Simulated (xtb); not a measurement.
# GFN1-xTB run of C2H7GeNS (SMILES C[C](=S)[GeH2][NH2])

Aim: the vertical singlet–triplet gap of C2H7GeNS at GFN1-xTB, from 2 runs. 

The results are computed with xtb 6.7.1.

18 further runs of the same task are left out: 18 set aside as unsound or not needed.

## 1. The system as given

C2H7GeNS: 12 atoms, total charge 0, spin state singlet. SMILES: `C[C](=S)[GeH2][NH2]`. Geometry: a GFN2-xTB relaxation, a rough one for these elements and not checked as a minimum. This is one conformer, not always the lowest.

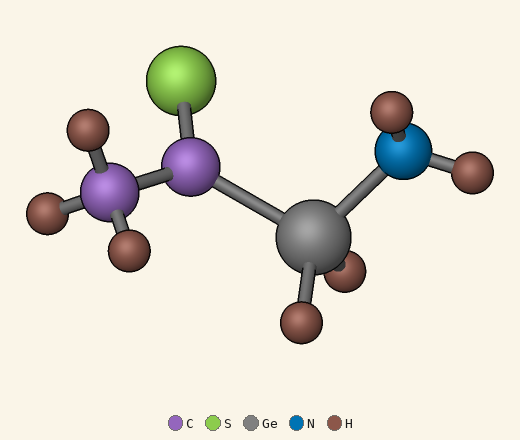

The structure, seen from a chosen angle (carbon purple, sulfur green, germanium grey, nitrogen blue, hydrogen brown).

## 2. Energy and gradient at GFN1-xTB

.CHRG reads:

```
0
```

.UHF reads:

```
0
```

coord reads:

```
$coord angs
    -1.2288500    -0.0705100     1.5443400  C
     0.0073700     0.4293500     0.8865900  C
     1.2499500     1.0057400     1.7575200  S
     0.1830200     0.4264800    -1.0831900  Ge
     1.5595100    -0.6767000    -1.4681600  N
    -1.6859500     0.7260200     2.1332500  H
    -0.9864900    -0.8768200     2.2375800  H
    -1.9479300    -0.4290400     0.8079000  H
     0.6083700     1.7640200    -1.6048200  H
    -1.1615600     0.0316800    -1.6892300  H
     1.8648700    -0.7171400    -2.4295200  H
     1.5376800    -1.6130900    -1.0922600  H
$end
```

Run with:

```sh
$ xtb coord --grad --gfn 1 > coord.out 2> xtb.err
```

Log, shortened:

```text
* xtb version 6.7.1
[...]
          :  # basis functions                  46          :
[...]
          :  # electrons                        30          :
[...]
          :  Hamiltonian                  GFN1-xTB          :
[...]
          :  net charge                          0          :
          :  unpaired electrons                  0          :
[...]
   *** convergence criteria satisfied after 11 iterations ***
[...]
         ::                     SUMMARY                     ::
         :::::::::::::::::::::::::::::::::::::::::::::::::::::
         :: total energy             -16.531570847098 Eh    ::
         :: gradient norm              0.025032892599 Eh/a0 ::
         :: HOMO-LUMO gap              1.960204697701 eV    ::
         ::.................................................::
         :: SCC energy               -16.687427749660 Eh    ::
         :: -> electrostatic           0.034895812567 Eh    ::
         :: repulsion energy           0.160607527556 Eh    ::
         :: dispersion energy         -0.004750624994 Eh    ::
         :: halogen bond corr.         0.000000000000 Eh    ::
         :: add. restraining           0.000000000000 Eh    ::
         :: total charge              -0.000000000000 e     ::
         :::::::::::::::::::::::::::::::::::::::::::::::::::::
[...]
        15        2.0000           -0.3851181             -10.4796 (HOMO)
        16                         -0.3130819              -8.5194 (LUMO)
[...]
     #   Z sym  total        # sym  WBO       # sym  WBO       # sym  WBO
 ---------------------------------------------------------------------------
     1   6 C    3.998 --     2 C    1.053     8 H    0.973     7 H    0.961
                             6 H    0.957
     2   6 C    3.880 --     3 S    1.807     1 C    1.053     4 Ge   0.907
     3  16 S    2.197 --     2 C    1.807     4 Ge   0.260
     4  32 Ge   4.239 --     5 N    1.182     9 H    0.910     2 C    0.907
                            10 H    0.896     3 S    0.260
     5   7 N    3.146 --     4 Ge   1.182    11 H    0.930    12 H    0.928
     6   1 H    1.011 --     1 C    0.957
     7   1 H    1.011 --     1 C    0.961
     8   1 H    1.008 --     1 C    0.973
     9   1 H    0.999 --     4 Ge   0.910
    10   1 H    0.997 --     4 Ge   0.896
    11   1 H    0.959 --     5 N    0.930
[...]
          | TOTAL ENERGY              -16.531570847098 Eh   |
          | GRADIENT NORM               0.025032892599 Eh/α |
          | HOMO-LUMO GAP               1.960204697701 eV   |
           -------------------------------------------------
[...]
```

Standard error:

```text
normal termination of xtb
```

Wall time 0.054 s (1 thread of Intel Xeon Platinum 8259CL at 2.50GHz (Skylake/Cascade Lake), shared host).

## 3. The triplet, same level

struc.tmol reads:

```
$coord
     -2.322189948246     -0.133244589047      2.918379643305  c
      0.013927281538      0.811353911608      1.675412284832  c
      2.362063169476      1.900573152581      3.321231458552  s
      0.345857675329      0.805930397630     -2.046932440933  ge
      2.947046788615     -1.278777668534     -2.774420307131  n
     -3.185983759813      1.371978961001      4.031258255358  h
     -1.864195924682     -1.656949660594      4.228413381940  h
     -3.681054209942     -0.810768096509      1.526709736085  h
      1.149652682439      3.333514678362     -3.032670279322  h
     -2.195030277320      0.059866523628     -3.192182061502  h
      3.524093558031     -1.355198193014     -4.591127414301  h
      2.905794067315     -3.048298314373     -2.064072256884  h
$end
```

Run with:

```sh
$ xtb struc.tmol -c 0 --uhf 2 --grad --gfn 1 > out.txt 2> xtb.err
```

Log, shortened:

```text
* xtb version 6.7.1
[...]
          :  # basis functions                  46          :
[...]
          :  # electrons                        30          :
[...]
          :  Hamiltonian                  GFN1-xTB          :
[...]
          :  net charge                          0          :
          :  unpaired electrons                  2          :
[...]
   *** convergence criteria satisfied after 11 iterations ***
[...]
         ::                     SUMMARY                     ::
         :::::::::::::::::::::::::::::::::::::::::::::::::::::
         :: total energy             -16.452995667129 Eh    ::
         :: gradient norm              0.058368429454 Eh/a0 ::
         :: HOMO-LUMO gap              3.004473872392 eV    ::
         ::.................................................::
         :: SCC energy               -16.608852569686 Eh    ::
         :: -> electrostatic           0.032527204181 Eh    ::
         :: repulsion energy           0.160607527552 Eh    ::
         :: dispersion energy         -0.004750624994 Eh    ::
         :: halogen bond corr.         0.000000000000 Eh    ::
         :: add. restraining           0.000000000000 Eh    ::
         :: total charge               0.000000000000 e     ::
         :::::::::::::::::::::::::::::::::::::::::::::::::::::
[...]
        16        1.0000           -0.3035374              -8.2597 (HOMO)
        17                         -0.1931250              -5.2552 (LUMO)
[...]
          | TOTAL ENERGY              -16.452995667129 Eh   |
          | GRADIENT NORM               0.058368429454 Eh/α |
          | HOMO-LUMO GAP               3.004473872392 eV   |
           -------------------------------------------------
[...]
```

Standard error:

```text
normal termination of xtb
```

It took 0.058 s on 1 thread of Intel Xeon Platinum 8259CL at 2.50GHz (Skylake/Cascade Lake), shared host.

## 4. Outcome

Level: GFN1-xTB.

```
                                        quantity          value
                           singlet: total energy   -16.53157 Eh
                          singlet: dipole moment         3.21 D
                            singlet: HOMO energy      -10.48 eV
                            singlet: LUMO energy       -8.52 eV
                          singlet: HOMO–LUMO gap        1.96 eV
                      singlet: dispersion energy  -12.47 kJ/mol
               singlet: largest force on an atom     0.781 eV/Å
                           triplet: total energy   -16.45300 Eh
                          triplet: dipole moment         2.97 D
            triplet: HOMO energy (partly filled)       -8.26 eV
                            triplet: LUMO energy       -5.26 eV
                      triplet: dispersion energy  -12.47 kJ/mol
               triplet: largest force on an atom     1.884 eV/Å
vertical energy of the triplet above the singlet       2.138 eV
```

What this shows: The method runs without spin polarisation, so open shells lack the exchange term that lowers high spin: such gaps come out too high and can have the wrong sign. The largest force (singlet) is 0.78 eV/Å: the shape isn't a stationary point for this species at this level. At this shape the triplet lies 2.14 eV (206 kJ/mol) above the singlet. Mulliken charges (singlet) run from -0.50 on N5 to +0.23 on Ge4. Mulliken charges (triplet) run from -0.51 on N5 to +0.27 on Ge4.
